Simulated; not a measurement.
## Single-point calculation of Zn$_{3}$O

- system: Zn$_{3}$O (4 atoms in the cell)
- method: DFT PBE, scalar-relativistic, plane waves, PAW, no spin polarisation

The structure was built on a prototype by a generator; it need not be a known phase. It belongs to a series of runs on one base structure; here: TiAl3 (D0_22) type (I4/mmm, No. 139).

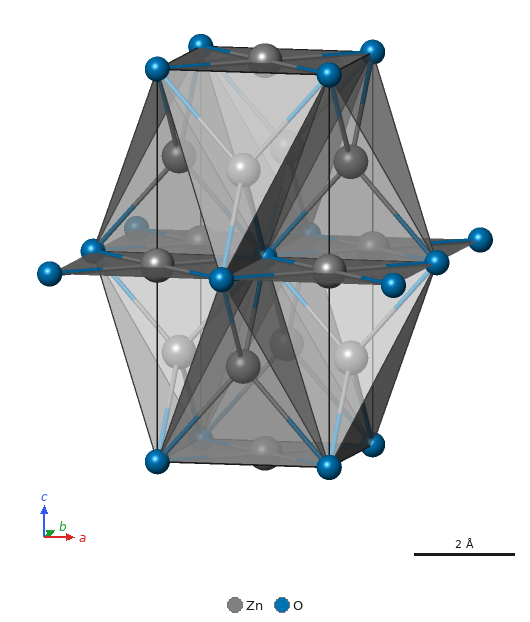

*The structure (polyhedral view of the cell 2 times as large as that of the calculation, set on its symmetry axes, seen slightly off an axis; polyhedra are completed across the faces of the cell).*

### The input
```yaml
crystal:
  lattice:
    - [-1.7751224934, 1.7751224934, 3.9652086866]
    - [1.7751224934, -1.7751224934, 3.9652086866]
    - [1.7751224934, 1.7751224934, -3.9652086866]
  atoms:
    - { symbol: Zn, position: [0.5, 0.5, 0.0] }
    - { symbol: Zn, position: [0.25, 0.75, 0.5] }
    - { symbol: Zn, position: [0.75, 0.25, 0.5] }
    - { symbol: O, position: [0.0, 0.0, 0.0] }
basis:
  ecutwfc: 420
kpoints:
  mp_grid: { grid: [8, 8, 8] }
hamiltonian:
  xc: pbe
scf:
  occupations: { method: gaussian, width: 0.1 }
  lower_state_search: "off"
output:
  forces: true
  stress: true
  eigenvalues: true
```

Run as:
```bash
dft run input.yaml --threads 1 --pin off --max-ram 2560MiB --backend cpu --events-out ev --progress --plain --runs-dir out
```

### Output
```
Engine: dft, x86_64-unknown-linux-gnu
Pseudopotentials: kind: paw
Pseudopotential: Zn, paw, valence charge 12, recommended cutoff 420 eV (normal), Zn.paw
Pseudopotential: O, paw, valence charge 6, recommended cutoff 420 eV (normal), O.paw
Functional definition: PBE
  parameter kappa = 0.804
  parameter beta = 0.06672455060314922
  exchange = pbe_x(kappa = kappa, mu = beta*pi^2/3)
  correlation = pbe_c(beta = beta)
Crystal: 4 atoms, lattice volume = 49.978 Å³
Basis set: ecut = 420 eV, 989 PW (Γ), exchange–correlation on 64×64×64 points (8 copies of the dense FFT grid, shifted against one another)
Bands: 26, of which v1, the nominal top of the filled ones, is band 21 counted from 1 (20 counted from 0)
Symmetry: 16 space group operations
Space group: I4/mmm (ITA 139), of the structure as read, at distance tolerance 3.7e-5 Å
k-points: 59 of 512
Non-local potential: Zn, projectors of the file, l = 0: 2, l = 1: 2, l = 2: 3, l = 3: 1
Non-local potential: O, projectors of the file, l = 0: 2, l = 1: 2, l = 2: 1
PAW form: soft (Blöchl's): semilocal exchange-correlation on the pseudo side does not see the compensation charge
PAW one-centre angular grid: Zn, 590 points (default); XC on 64 Gauss nodes
PAW one-centre angular grid: O, 110 points (default); XC on 64 Gauss nodes
Initial density: superposition of atomic densities (neutral atoms: chi_scale 0, normalization atom), corrected by the library's trained network
Initial wavefunctions: pseudopotential atomic-orbital guess
Functional: x = pbe(κ = 0.804, μ = 0.2195149727645171), c = pbe(β = 0.06672455060314922)
SCF iter   1: F=—  HF=-10522.062408 eV  |F-HF|=—  |Δ(HF+E_count)|=         —  Δρ=3.86e-3  dr2=1.07e-2  ethr=1.77e-3  ⟨swp⟩=5.7  Hψ=7084  notcnv=0
preconditioner: auto → none  [insulator: Δε(μ)=0.121 eV  Ē_g=11.337 eV  σ=0.100 eV  W_gap=0.55  n_scr=14 (ndim 8)  ℏωp=34.0 eV  f_vac=0.000  D(μ)=0.44/eV (n_scr^D=0)  ε∞_Penn≈10.0]
SCF iter   2: F=—  HF=-10522.060929 eV  |F-HF|=—  |Δ(HF+E_count)|=   1.48e-3  Δρ=1.74e-3  dr2=9.23e-4  ethr=2.55e-5  ⟨swp⟩=1.9  Hψ=2512  notcnv=0
SCF iter   3: F=—  HF=-10522.060826 eV  |F-HF|=—  |Δ(HF+E_count)|=   1.03e-4  Δρ=5.48e-4  dr2=1.52e-4  ethr=2.20e-6  ⟨swp⟩=2.0  Hψ=2517  notcnv=0
SCF iter   4: F=—  HF=-10522.060761 eV  |F-HF|=—  |Δ(HF+E_count)|=   6.54e-5  Δρ=1.58e-4  dr2=5.03e-6  ethr=3.63e-7  ⟨swp⟩=2.0  Hψ=2668  notcnv=0
SCF iter   5: F=—  HF=-10522.060765 eV  |F-HF|=—  |Δ(HF+E_count)|=   3.83e-6  Δρ=2.91e-5  dr2=2.48e-7  ethr=1.20e-8  ⟨swp⟩=2.5  Hψ=2713  notcnv=0
SCF iter   6: F=-10522.060765 eV  HF=-10522.060765 eV  |F-HF|=3.07e-8  |Δ(HF+E_count)|=   2.86e-8  Δρ=7.52e-6  dr2=1.72e-8  ethr=2.38e-10  ⟨swp⟩=7.3  Hψ=7412  notcnv=0
SCF 1 converged in 6 iterations: F = -10522.060765 eV  dr2 = 1.72e-8
  greatest PAW one-centre occupation: 0.989 electrons in one spin orbital (limit 2), on the Zn atom at site 0 (counted from 0), in its partial waves of l = 2
```

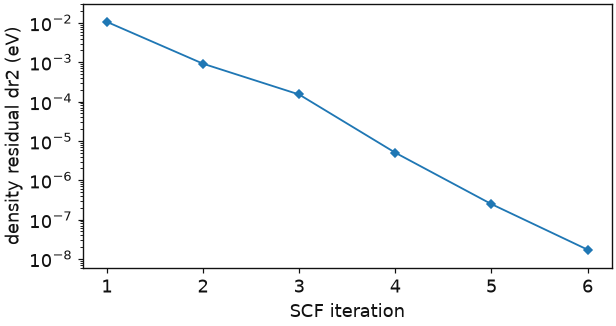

*Convergence of the self-consistent field: density residual dr2 against the SCF iteration.*

The residual falls at every step.

```
SCF converged after 6 iterations
Free energy (F): -10522.060765 eV
Harris-Foulkes:  -10522.060765 eV  (|F-HF|=3.07e-8)
Internal energy: -10522.058430 eV  (E = F + TS)
E sigma→0 (E₀):  -10522.059597 eV
Entropy (-TS):   -0.002334 eV (-0.584 meV/atom)
Fermi energy:    11.252848 eV
--- Per-component energies (eV) ---
  E_band       = 169.106117
  E_kinetic    = 566.047595
  E_local      = -4748.660643  (includes V_loc(G=0)·N_el)
  E_nonlocal   = 1884.963164
  E_hartree    = 1967.070274
  E_xc         = -486.060848
  E_vxc        = -250.905369  (∫ρ·V_xc dr)
  E_paw        = -5635.418651  (= ΣΔE_a)
  E_vpaw       = -1216.488048  (= ΣTr[D̂ρ^β])
  E_aug_tail   = 0.001170  (compensation charges beyond the density's cutoff)
  E_ewald      = -4070.000492
  E_smearing   = -0.002334  (= −TS)
  E_closure    = 0.000000  (closes the sum)
  Σ components = -10522.060765   (vs F -10522.060765, Δ=0.00e0)
--- Forces (eV/Å), atoms counted from 1 ---
  atom   1  Zn     0.00000000     0.00000000     0.00000000
  atom   2  Zn     0.00000000     0.00000000    -0.00000000
  atom   3  Zn    -0.00000000     0.00000000     0.00000000
  atom   4  O      0.00000000     0.00000000     0.00000000
  max |Σ_I F_I| component: 6.94e-17 eV/Å
--- Stress (GPa, compression-positive) ---
        2.326901       0.000000      -0.000000
        0.000000       2.326901      -0.000000
       -0.000000      -0.000000       8.235273
  P = ⅓ Tr σ = 4.2964 GPa (42.964 kbar)
--- Band table (eV; the first three rows and the last of 59) ---
  k-point 0: bands = ["-6.6421", "1.9771", "2.6211", "2.6212", "3.1640", "3.1640", "3.5329", "3.5329", "3.5612", "3.7169", "3.9024", "4.0406", "4.1205", "4.1583", "4.1583", "4.3070", "4.4341", "7.0482", "8.3842", "8.3842", "12.9770", "13.5259", "14.2356", "14.2356", "17.1939", "17.2592"]
  k-point 1: bands = ["-6.5668", "2.1262", "2.7238", "2.7360", "3.0327", "3.2536", "3.5011", "3.5032", "3.6793", "3.7372", "3.8590", "3.9652", "4.0027", "4.0541", "4.0781", "4.2547", "4.3433", "7.4054", "8.1171", "8.6842", "11.6371", "12.8966", "13.8999", "15.3332", "16.4388", "17.6320"]
  k-point 2: bands = ["-6.4003", "2.3195", "2.9033", "3.0449", "3.1389", "3.3444", "3.3447", "3.4855", "3.5876", "3.7422", "3.8022", "3.8645", "3.9122", "3.9372", "3.9904", "4.3184", "4.3428", "7.4265", "7.8217", "9.1850", "10.4971", "11.5308", "13.4691", "15.7921", "16.0297", "16.1343"]
  k-point 58: bands = ["-6.5015", "1.7919", "2.4558", "2.6576", "2.9471", "2.9471", "3.2705", "3.6606", "3.8636", "3.8636", "4.0020", "4.0623", "4.1019", "4.2836", "4.2836", "4.3073", "4.4340", "7.1336", "7.7395", "7.7395", "10.4005", "14.4469", "14.4469", "15.4504", "19.3059", "21.6710"]
```

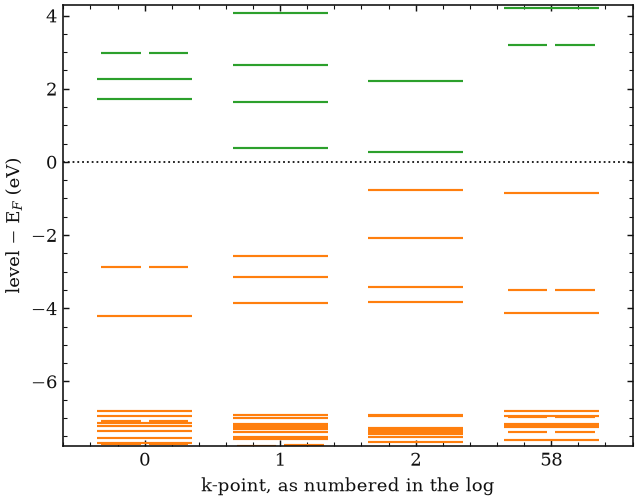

*Kohn–Sham levels near the Fermi level (dotted) at the few k-points that the log prints; levels within 0.02 eV of each other stand side by side.*

The system is metallic on the full mesh.

### Results in brief

- outcome: converged
- space group (tolerance 0.01 Å): I4/mmm (139)
- electrons treated: 42
- free energy: −10522.0608 eV
- Fermi energy: 11.253 eV
- gap on the k-point mesh: none (metallic)
- pressure: 4.30 GPa
- largest force (length of the vector): under 0.001 eV/Å
- hardware: 1 thread of Intel Xeon @ 2.50GHz (Skylake/Cascade Lake), 192 GiB of memory available, shared host
- wall time: 6.7 s
- peak memory: 0.41 GiB
